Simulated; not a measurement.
```
CELL_PARAMETERS angstrom
0.00000 4.16886 4.16886
4.16886 0.00000 4.16886
4.16886 4.16886 0.00000
ATOMIC_POSITIONS crystal
Nb 0.00000 0.00000 0.00000
Nb 0.50000 0.50000 0.50000
O 0.75000 0.25000 0.25000
O 0.25000 0.75000 0.75000
O 0.25000 0.75000 0.25000
O 0.75000 0.25000 0.75000
O 0.25000 0.25000 0.75000
O 0.75000 0.75000 0.25000
Sr 0.25000 0.25000 0.25000
Sr 0.75000 0.75000 0.75000
```

Space group Pm-3m; built by placing these elements on a known structure type; computed pressure about −15 GPa in this cell; the program warned that a starting moment wasn't kept; spin-polarised, but the moments vanished.

These are results of an electronic-structure code, DFT, PAW plane waves, r2SCAN, not measurements.

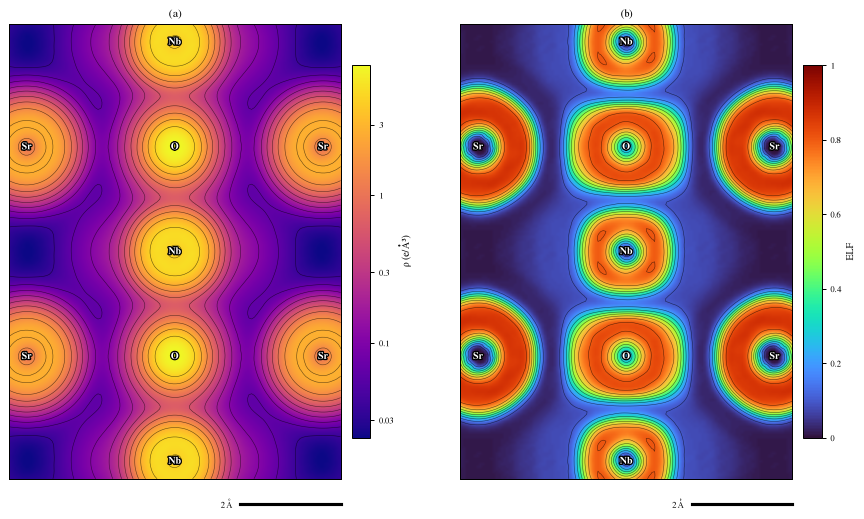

SrNbO$_{3}$. (a) valence electron density; (b) electron localisation function on the (011̄) plane of the calculation cell.

Core electrons are frozen (PAW), and the valence fields are smoothed inside the atomic spheres.

Question: What do the fields say about this system?

Answer:
- The plane passes through Nb, O and Sr nuclei.
- Nb–O (2.08 Å): ρ at the midpoint is about 0.66 e/Å³; the ELF peaks at about 0.80 in the valence shell of O, 0.6 Å from its nucleus, and drops to about 0.15 between the two atoms; no localised pair shows between them.
- Sr–O (2.95 Å): ρ is about 0.09 e/Å³ halfway; the ELF is about 0 at the midpoint; no shared electron pair shows on this line.
- Between the atoms the lowest density in this plane is 0.02 e/Å³.
- The features right at Nb and Sr lie inside the PAW spheres, where the map follows smoothed inner orbitals and isn't to be read closely.

Cost: the run behind this (10 atoms in its input) took 88 s (wall time) on 2 threads of Arm Neoverse V1, with a peak memory of 1 GiB. The command was `dft run input.yaml --threads 2 --pin off --max-ram 4096MiB --backend cpu --events-out ev --progress --plain --runs-dir out`. The host was shared with other jobs. The program was a development build.
